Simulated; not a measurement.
# 8 CH4 in a periodic box: molecular dynamics, part 2 of 3

Purpose: to see how the packed molecules move, order and perhaps react. The start is relaxed first. Runs: 300 steps of 0.75 fs under a Langevin thermostat at 1500 K; 200 steps of 0.5 fs under a Langevin thermostat at 1500 K. The molecules were packed at random to 0.384 g/cm³.

DFT LDA, plane waves, PAW, scalar-relativistic, no spin polarisation. The steps go on from the part before.

### 4 Run 1

300 steps of 0.75 fs under a Langevin thermostat at 1500 K, from the relaxed start.

input.yaml

```yaml
crystal:
  lattice:
    - [8.215003, 0.0, 0.0]
    - [0.0, 8.215003, 0.0]
    - [0.0, 0.0, 8.215003]
  atoms:
    - { symbol: C, position: [0.44916256, 0.05575787, 0.22369117] }
    - { symbol: H, position: [0.52678925, 0.16134778, 0.19892735] }
    - { symbol: H, position: [0.45323554, 0.02263667, 0.35243513] }
    - { symbol: H, position: [0.49001099, -0.04654964, 0.14959419] }
    - { symbol: H, position: [0.32411417, 0.08640218, 0.18935735] }
    - { symbol: C, position: [0.7882377, 0.62763541, 0.61166434] }
    - { symbol: H, position: [0.85604334, 0.72292192, 0.67575283] }
    - { symbol: H, position: [0.71584739, 0.55773393, 0.69918514] }
    - { symbol: H, position: [0.87387263, 0.54644733, 0.54968181] }
    - { symbol: H, position: [0.70740034, 0.6836448, 0.52170398] }
    - { symbol: C, position: [0.36693354, 0.92641666, 0.87358471] }
    - { symbol: H, position: [0.49351185, 0.96165936, 0.89426543] }
    - { symbol: H, position: [0.2960264, 0.96152354, 0.98000469] }
    - { symbol: H, position: [0.35991871, 0.79458324, 0.85743047] }
    - { symbol: H, position: [0.32023781, 0.98997622, 0.76634214] }
    - { symbol: C, position: [0.09352363, 0.65236145, 0.00547275] }
    - { symbol: H, position: [0.15209471, 0.76585284, 0.04339161] }
    - { symbol: H, position: [0.11942412, 0.55812125, 0.09588191] }
    - { symbol: H, position: [0.14324813, 0.61476953, -0.11233679] }
    - { symbol: H, position: [-0.03814182, 0.66971034, -0.00391761] }
    - { symbol: C, position: [0.41749355, 0.43626031, 0.95473161] }
    - { symbol: H, position: [0.52674344, 0.38075568, 1.00687771] }
    - { symbol: H, position: [0.33607758, 0.47438792, 1.05264327] }
    - { symbol: H, position: [0.35425103, 0.3478137, 0.8774982] }
    - { symbol: H, position: [0.45082857, 0.54317227, 0.88222107] }
    - { symbol: C, position: [0.00346808, 0.20618707, 0.21467463] }
    - { symbol: H, position: [-0.02529933, 0.191526, 0.34396497] }
    - { symbol: H, position: [-0.10024307, 0.16728569, 0.14059705] }
    - { symbol: H, position: [0.10936771, 0.13132301, 0.18469058] }
    - { symbol: H, position: [0.03124064, 0.33404857, 0.18905797] }
    - { symbol: C, position: [0.72149704, 0.11689871, 0.80119675] }
    - { symbol: H, position: [0.79919226, 0.09243942, 0.69583235] }
    - { symbol: H, position: [0.76929648, 0.22014749, 0.87050849] }
    - { symbol: H, position: [0.71893226, 0.00889705, 0.87930247] }
    - { symbol: H, position: [0.59780496, 0.14461072, 0.75997958] }
    - { symbol: C, position: [0.16891445, 0.73199398, 0.41359041] }
    - { symbol: H, position: [0.10925843, 0.72856421, 0.53266297] }
    - { symbol: H, position: [0.29591191, 0.76988494, 0.42787875] }
    - { symbol: H, position: [0.10539649, 0.81847358, 0.33448128] }
    - { symbol: H, position: [0.16476341, 0.61073917, 0.35836629] }
basis:
  ecutwfc: 420.0
kpoints:
  mp_grid: { grid: [1, 1, 1] }
hamiltonian:
  xc: lda
scf:
  occupations: { method: fermi_dirac, width: 0.05 }
  lower_state_search: "off"
md:
  timestep: 0.75
  n_steps: 300
  ensemble: nvt_langevin
  temperature: 1500.0
  initial_velocities: maxwell_boltzmann
  seed: 777553
  friction: 0.02
```

Started as:

```bash
$ dft run input.yaml --threads 1 --pin off --max-ram 3072MiB --backend cpu --events-out ev --progress --plain --runs-dir out
```

The program printed, cut to the lines that bear on the results:

```text
Warning: md: disabling space-group detection — thermal motion breaks the input geometry's symmetry, so no spatial operation reduces the k-mesh or symmetrises the density; time reversal is kept, so that k and −k are solved as one point where they differ and the mesh holds both, and exact [...]
Warning: RAYON_NUM_THREADS=1 ignored (pool sized by the plan → 1); use --threads N
[...]
Pseudopotentials: kind: paw
Pseudopotential: C, paw, valence charge 4, recommended cutoff 420 eV (normal), C.paw
Pseudopotential: H, paw, valence charge 1, recommended cutoff 420 eV (normal), H.paw
[...]
Bands: 72, of which v1, the nominal top of the filled ones, is band 32 counted from 1 (31 counted from 0)
Symmetry: 1 space group operations
k-points: 1
[...]
SCF iter   1: F=—  HF=-2449.926345 eV  |F-HF|=—  |Δ(HF+E_count)|=         —  Δρ=7.55e-3  dr2=1.98e-1  ethr=1.77e-3  ⟨swp⟩=6.0  Hψ=351  notcnv=0  defer=20
[...]
md step     0: t =     0.00 fs  T =  1462.5 K  F+E_penalty+E_count = -2449.88663479 eV  E_kin = 7.561710 eV  (8 SCF iters)
[...]
md step     1: t =     0.75 fs  T =  1364.8 K  F+E_penalty+E_count = -2449.44000258 eV  E_kin = 7.056311 eV  (7 SCF iters)
[...]
SCF iter   6: F=—  HF=-2448.386002 eV  |F-HF|=—  |Δ(HF+E_count)|=   2.81e-4  Δρ=9.01e-6  dr2=4.50e-7  ethr=7.82e-9  ⟨swp⟩=2.0  Hψ=70  notcnv=0  defer=32
```

### 5 More of the same log: dynamics from the start

The log, continued, cut to the lines that bear on the results:

```text
SCF iter   7: F=-2448.386002 eV  HF=-2448.386002 eV  |F-HF|=6.37e-9  |Δ(HF+E_count)|=   5.23e-8  Δρ=1.86e-6  dr2=2.02e-8  ethr=5.08e-11  ⟨swp⟩=5.0  Hψ=196  notcnv=0
[...]
md step     2: t =     1.50 fs  T =  1200.1 K  F+E_penalty+E_count = -2448.38600248 eV  E_kin = 6.205111 eV  (7 SCF iters)
[...]
md step    17: t =    12.75 fs  T =  1067.6 K  F+E_penalty+E_count = -2447.85213475 eV  E_kin = 5.519891 eV  (6 SCF iters)
[...]
  atom   3  H      0.67605499     0.23302007     1.96982793
  atom   4  H      2.25479955     0.85528846    -0.62101015
  atom   5  H     -0.98526673    -0.40834760    -0.24496461
  atom   6  C      2.56860545    -1.58848661     5.54979453
  atom   7  H      0.34049107     0.93670176    -3.57383431
  atom   8  H      0.10410389    -1.75235738    -1.14077259
[...]
--- MD trajectory: 300 steps, t = 0.0 → 225.0 fs ---
  final state: T = 1542.2 K   F+E_penalty+E_count = -2445.28748887 eV   E_kin = 7.973535 eV
```

It took 6 min on 1 thread of Intel Xeon Platinum 8488C (Sapphire Rapids), shared host; peak memory 0.49 GiB.

### 6 The trajectory

The trajectory, every 12 steps (energies from step 0); msd is the mean square displacement from the start, the centre of mass held:

```tsv
time (fs)	T (K)	potential energy change (meV/atom)	msd H (Å²)	msd C (Å²)
0.0	1462	0.0	0.000	0.000
9.0	1066	77.6	0.125	0.018
18.0	980	84.1	0.422	0.048
27.0	1278	60.6	0.754	0.107
36.0	1298	82.6	1.050	0.215
45.0	1739	75.6	1.513	0.365
54.0	1672	136.0	2.134	0.537
63.0	1518	118.8	2.629	0.773
72.0	1606	105.4	3.116	0.945
81.0	1661	105.5	3.623	1.129
90.0	1370	142.8	3.907	1.336
99.0	1496	119.9	4.377	1.467
108.0	1382	134.0	4.645	1.530
117.0	1392	137.1	4.514	1.643
126.0	1510	130.1	4.681	1.661
135.0	1411	129.6	4.648	1.638
144.0	1288	146.7	4.460	1.646
153.0	1493	90.2	4.596	1.601
162.0	1360	109.9	4.571	1.525
171.0	1477	110.8	4.376	1.496
180.0	1408	128.3	4.305	1.432
189.0	1660	96.4	4.142	1.279
198.0	1499	124.9	3.936	1.200
207.0	1696	131.4	3.915	1.165
216.0	1651	103.2	3.713	1.205
225.0	1542	115.0	3.690	1.258
```

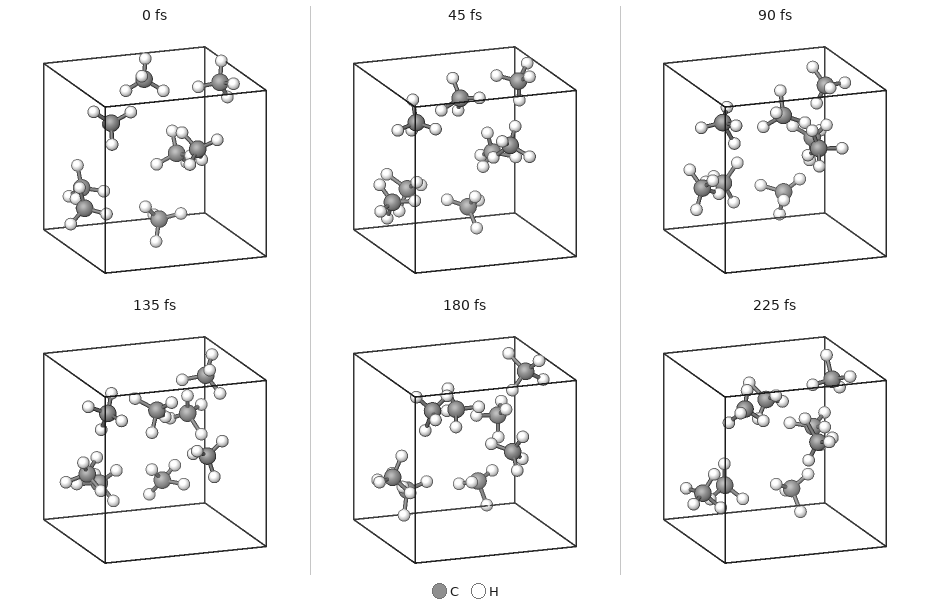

The system at six times, viewed slightly off an axis. Each atom of the cell is drawn once. Atoms are followed across the cell's faces. Sticks are the contacts of the first frame, kept unless stretched by 40 %.

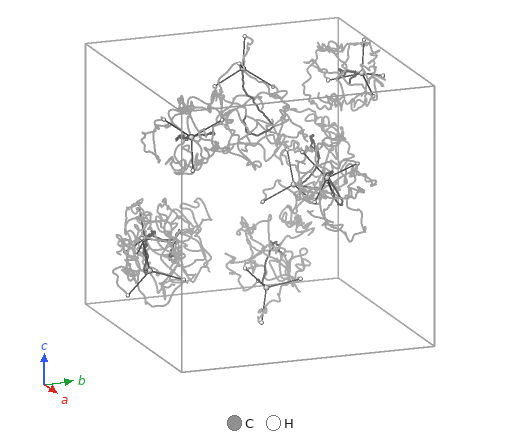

The track of every atom over the whole run, drawn from its starting place (pale balls).

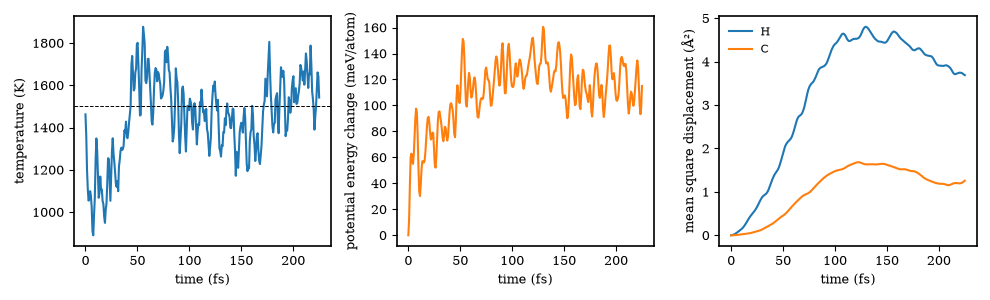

Time series of the run, each on its own scale. The dashed line is the set temperature.

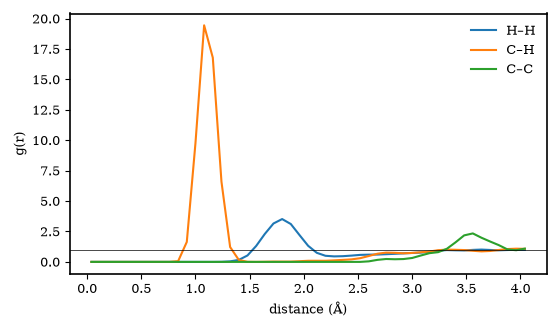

Pair distribution functions over the second half of the run, in bins of 0.08 Å, lightly smoothed, out to 4.1 Å.

First peaks of g(r) (not always the tallest), and, where a minimum follows, the mean number of second-named atoms round a first-named one up to the next minimum:

```tsv
pair	peak (Å)	height	minimum (Å)	neighbours
H–H	1.80	3.5	2.28	3.6
C–H	1.08	19.5	1.56	4.0
C–C	3.56	2.3	-	-
```

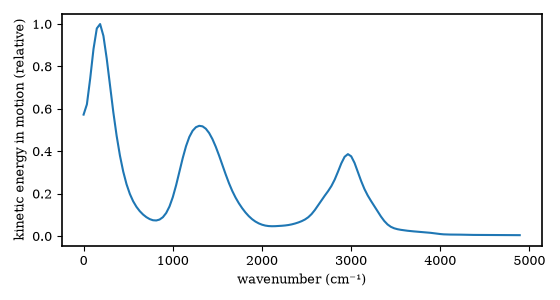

Power spectrum of the mass-weighted velocities; a run of 225 fs resolves no finer than about 300 cm⁻¹.

Maxima of the velocity power spectrum (cm⁻¹, relative height; resolution about 300 cm⁻¹): 190 (100), 1300 (52), 2970 (39).

### 7 Snapshots as a file

Extended XYZ, with forces in eV/Å:

```xyz
40
Lattice="8.215 0.000 0.000 0.000 8.215 0.000 0.000 0.000 8.215" Properties=species:S:1:pos:R:3:forces:R:3 pbc="T T T" time_fs=112.5 T=1522 dE=4.8239
C     2.595    1.004    2.686   -2.069    1.676   -0.799
H     2.498    0.534    3.657   -0.059   -0.613    0.025
H     1.876    1.905    2.694    1.311   -0.875    0.378
H     2.206    0.497    1.778    0.288   -0.603    0.644
H     3.596    1.326    2.498    0.928    0.395   -0.111
C     6.633    5.454    4.551   -0.592   -0.547   -0.193
H     5.678    5.673    4.147   -2.451   -1.114    0.368
H     6.820    4.869    5.480   -0.423   -0.050   -1.028
H     6.770    6.469    4.734    1.225    2.034    0.781
H     7.062    5.251    3.580    1.220   -0.722    0.015
C     3.063    6.835    7.110   -2.116    1.263    0.530
H     2.045    7.402    7.106    1.801    0.179    0.001
H     3.050    6.420    8.136    0.609   -0.097   -0.296
H     3.993    7.368    6.790   -1.059   -0.115    0.470
H     2.804    6.079    6.393    0.239   -0.586   -0.172
C    -0.962    6.126    0.859    2.358   -6.867   -2.673
H    -0.892    5.196    1.609   -0.207    1.882   -1.401
H    -1.412    6.840    1.339   -2.809    4.417    2.697
H    -1.705    5.691   -0.050    2.402    1.370    1.930
H     0.158    6.403    0.713   -1.812   -0.455   -0.617
C     3.814    4.329    5.939   -2.765   -1.734    0.173
H     3.384    4.503    4.910   -0.772    0.426    1.297
H     3.260    4.171    6.937   -0.009    1.122   -1.714
H     4.634    4.944    5.998    2.206    1.372    0.548
H     4.056    3.320    5.813    1.527   -2.072   -0.435
C    -0.083    2.748    1.653   -4.825    1.103    0.203
H     0.893    2.454    1.349    0.442   -0.631   -1.360
H    -0.735    3.562    0.985    2.500   -1.403    1.657
H     0.117    3.029    2.731   -0.766    0.379   -0.827
H    -1.012    2.003    1.664    2.458    0.423    0.123
C     5.723    0.556    6.494   -4.530   -1.101   -2.705
H     5.022    1.104    7.102    0.348    0.606    1.205
H     4.936    0.682    5.513    2.127   -0.829    1.791
H     5.709   -0.519    6.794    0.582    0.695   -0.263
H     6.599    1.022    6.178    1.835    0.781   -0.081
C     0.935    6.865    4.431    0.276    1.258   -2.878
H     0.401    5.942    4.475    0.552   -1.012    0.313
H     1.346    7.038    3.323   -0.664   -0.336    2.343
H     1.621    7.114    5.213    0.930   -0.283    0.336
H     0.110    7.555    4.592   -0.237    0.664   -0.276
40
Lattice="8.215 0.000 0.000 0.000 8.215 0.000 0.000 0.000 8.215" Properties=species:S:1:pos:R:3:forces:R:3 pbc="T T T" time_fs=225.0 T=1542 dE=4.5991
C     3.350    0.498    1.996   -1.144   -1.014   -2.102
H     4.136   -0.273    1.736   -0.787    0.357    0.984
H     3.406    1.050    2.887    0.676    0.233    1.970
H     2.235    0.071    1.989    2.255    0.855   -0.621
H     3.622    1.303    1.269   -0.985   -0.408   -0.245
C     5.573    5.511    4.605    2.569   -1.589    5.550
H     5.234    4.981    5.729    0.341    0.937   -3.574
H     5.263    5.155    3.665    0.104   -1.752   -1.141
H     6.722    5.648    4.902   -2.191   -0.219   -1.405
H     5.099    6.429    4.601   -0.838    2.620    0.575
C     3.312    7.091    6.964   -1.412    3.222    4.260
H     4.227    7.662    7.278   -0.439   -0.640   -0.551
H     3.381    6.081    6.809    0.685   -2.309   -1.195
H     2.673    7.717    6.342    0.066   -0.237   -0.636
H     2.666    7.055    7.989    1.197    0.319   -1.759
C    -1.226    6.754    0.401    1.774    0.153   -3.363
H    -0.538    6.948   -0.586   -1.389   -0.306    2.079
H    -0.933    7.481    1.114    0.013    1.268    0.781
H    -0.837    5.825    0.807   -0.596   -0.700   -0.035
H    -2.262    6.854    0.031    0.177   -0.430    0.541
C     2.752    3.949    6.127   -1.999    0.995    4.068
H     2.073    3.343    6.838    0.763    1.007   -1.017
H     3.718    4.072    6.563    0.888    0.048    0.549
H     2.374    4.926    5.835   -0.481    0.285    0.456
H     2.857    3.502    5.253    0.594   -2.758   -4.131
C     0.309    2.761    1.371   -0.915    0.332   -1.696
H     0.765    1.854    0.890   -1.172    0.105    0.234
H     0.787    3.508    0.738    1.593    0.821    0.893
H     0.465    2.687    2.473   -0.162    0.755   -0.773
H    -0.690    3.218    0.942    0.687   -2.030    1.312
C     5.582    1.794    6.614   -1.091   -2.314   -9.319
H     5.873    2.617    6.025    0.418    1.751   -0.663
H     4.825    1.258    5.791    1.603    0.938    2.326
H     5.148    2.060    7.400   -3.835    2.072    6.954
H     6.423    1.246    6.688    2.907   -2.425    0.732
C     0.558    7.182    3.890   -3.453    0.435   -0.058
H     0.427    7.616    2.920   -0.086   -0.506   -1.644
H     1.545    7.389    4.104    2.506   -0.353    1.014
H     0.023    6.194    4.030    1.099    0.921   -0.213
H    -0.052    7.989    4.346    0.060   -0.437    0.865
```

On run 1: Against a set 1500 K the second half averages 1473 K with a spread of 138 K (in equilibrium 40 atoms would scatter by about 194 K, over a far longer run). Over the second half H atoms stand 2.1 Å (root mean square) from where they began, and the farthest move is 3.6 Å.

(Part 2 of 3 ends here.)
